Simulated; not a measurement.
Si2N2H8: several calculations on one system

### Relaxation

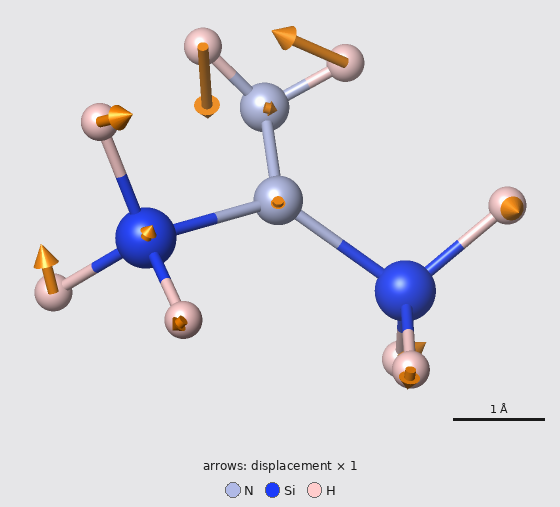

This is a relaxation of Si2N2H8. The starting structure is drawn; orange arrows show the displacements, at their true length. The two geometries are superimposed by the best rigid fit.

A ball-and-stick model, seen at a tilt.

The run was meant to prepare an end point of a later path (torsion) calculation, from a guessed geometry; whether the relaxed structure still is that end point isn't judged here.

Computed with RHF/def2-SVP. (no spin polarisation; force threshold 0.015 eV/Å; at most 40 steps)

Atoms of which element are displaced furthest, and by how much?

Hydrogen: up to 1.29 Å, against 0.19 Å for silicon.

What did the optimiser do to the structure, and how much energy did it gain?

The atom that moves furthest after the best rigid fit is an H atom (1.29 Å). By element the largest moves are H 1.29 Å, Si 0.19 Å, N 0.15 Å. Near-neighbour distances that change, for instance: N–N 1.451 → 1.422 Å, H–Si 1.465 → 1.485 Å, H–N 1.019 → 1.005 Å, N–Si 1.739 → 1.744 Å. Bond angles that change, for instance: N–Si–H 104.8° → 111.3°, Si–N–Si 127.6° → 131.8°, N–Si–H 105.2° → 109.1°. Among other motions, groups turn about N–N by about 85°. Over 13 geometry steps the energy falls by 0.421 eV. Largest force component: 0.61 eV/Å at the start, 0.0022 eV/Å at the end. The run took 37 s on 1 thread of Intel(R) Xeon(R) 6975P-C (Granite Rapids) (shared host), peak memory 0.22 GiB.

### Relaxation

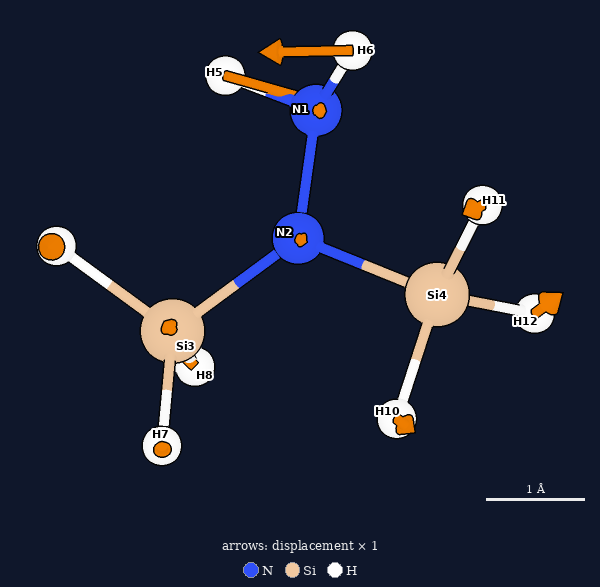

This is a relaxation of Si2N2H8. The starting structure is drawn; orange arrows show the displacements, at their true length. The two geometries are superimposed by the best rigid fit.

Style: ball-and-stick. Shown at a tilt.

The run was meant to prepare an end point of a later path (torsion) calculation, from a guessed geometry; whether the relaxed structure still is that end point isn't judged here.

All numbers below come from an electronic-structure code, RHF/def2-SVP.

Input file:
```yaml
crystal:
  periodic: [false, false, false]
  atoms:
    - { symbol: "N", position_ang: [-1.18446, 0.95837, -0.49419] }
    - { symbol: "N", position_ang: [-0.04663, 0.19037, -0.02346] }
    - { symbol: Si, position_ang: [-0.208, -0.43679, 1.58758] }
    - { symbol: Si, position_ang: [0.93015, -0.44227, -1.31604] }
    - { symbol: H, position_ang: [-1.5425, 1.48231, 0.30261] }
    - { symbol: H, position_ang: [-0.82308, 1.64393, -1.1575] }
    - { symbol: H, position_ang: [1.09221, -1.01261, 1.90417] }
    - { symbol: H, position_ang: [-1.28937, -1.41569, 1.72838] }
    - { symbol: H, position_ang: [-0.52062, 0.73929, 2.41419] }
    - { symbol: H, position_ang: [2.06502, -1.09229, -0.64449] }
    - { symbol: H, position_ang: [1.43706, 0.59965, -2.21233] }
    - { symbol: H, position_ang: [0.07745, -1.40064, -2.00737] }
basis:
  gaussian: { orbitals: def2-SVP }
hamiltonian:
  xc: hf
relax:
  f_tol: 0.015
  max_steps: 40
```

Command:
```bash
dft run input.yaml --threads 1 --pin off --max-ram 2048MiB --backend cpu --events-out ev --progress --plain --runs-dir out
```

Question: What happened in the run?

Answer: The energy falls by 0.479 eV in 12 accepted moves (13 points after the start). Largest force component: 0.96 eV/Å at the start, 0.0011 eV/Å at the end. The line search rejected the trial step at point 11 of the run, counted from 0. The atom that moves furthest after the best rigid fit is H5 (1.27 Å). By element the largest moves are H 1.27 Å, Si 0.20 Å, N 0.16 Å. Among the contacts that change: N1–N2 1.451 → 1.422 Å, Si3–H7 1.457 → 1.478 Å, Si3–H8 1.465 → 1.485 Å, N1–H5 1.019 → 1.005 Å. Bond angles that change, for instance: N2–Si4–H12 105.3° → 111.3°, Si3–N2–Si4 127.6° → 131.8°, H11–Si4–H12 112.3° → 108.3°. Among other motions, groups turn about N1–N2 by about 85°.

### Path

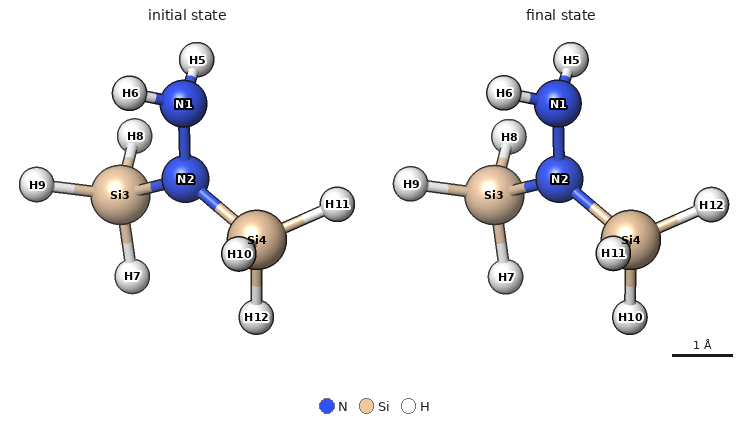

The two relaxed end points of a path for Si$_{2}$N$_{2}$H$_{8}$. Style: ball-and-stick. Shown from a free direction.

Level of theory: RHF/def2-SVP.

Set-up: 9 movable images; climbing image; force threshold 0.03 eV/Å; iteration limit 60.

Start:
```xyz
12

N    -1.1043    0.9580   -0.6137
N    -0.1004    0.0957   -0.0946
Si   -0.1176   -0.2505    1.6107
Si    0.9590   -0.4303   -1.3756
H    -2.0212    0.5759   -0.4584
H    -1.0538    1.8662   -0.1857
H     1.0066   -1.1544    1.9313
H    -1.4028   -0.8838    2.0026
H     0.0013    1.0033    2.3983
H     1.6387    0.7179   -2.0186
H     0.2154   -1.1734   -2.4188
H     1.9792   -1.3246   -0.7774
```

End:
```xyz
12

N    -1.3133    0.6075   -0.6484
N    -0.1221    0.0600   -0.0984
Si    0.0231   -0.0146    1.6341
Si    0.9552   -0.4363   -1.3763
H    -2.1178    0.0758   -0.3641
H    -1.4360    1.5627   -0.3596
H     1.3325   -0.6034    1.9838
H    -1.0706   -0.8341    2.2162
H    -0.0955    1.3427    2.2257
H     2.1740   -0.9972   -0.7452
H     1.3370    0.7087   -2.2346
H     0.3334   -1.4720   -2.2333
```

Question: What barrier does the band find between them, and by what path?

Answer: The barrier is about 12.0 kJ/mol in both directions, with image 5 at the top; the ends have the same energy. The motion is a rotation about the N2–Si4 bond by about 120°. No bond forms or breaks between the ends. Bond angles that change up to the highest image, for instance: N1–N2–Si4 110.1° → 115.5°, Si3–N2–Si4 131.8° → 127.1°. The band is converged. At the top, the vibrational analysis gives one imaginary mode (163i cm⁻¹), as a transition state must have.

Energies of the converged images:

| image | path (Å) | E (kJ/mol) |
| --- | --- | --- |
| 0 | 0.00 | 0.0 |
| 1 | 0.45 | 1.1 |
| 2 | 0.91 | 4.0 |
| 3 | 1.36 | 7.7 |
| 4 | 1.81 | 10.8 |
| 5 | 2.27 | 12.0 |
| 6 | 2.72 | 10.8 |
| 7 | 3.17 | 7.7 |
| 8 | 3.63 | 4.0 |
| 9 | 4.08 | 1.1 |
| 10 | 4.54 | 0.0 |

The geometry at the top of the path:

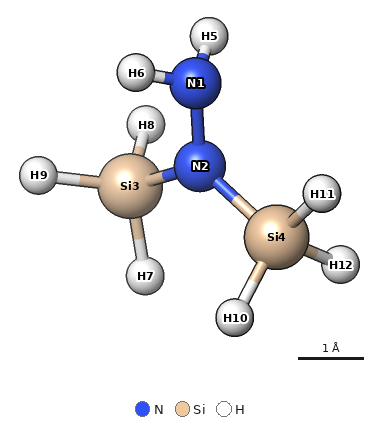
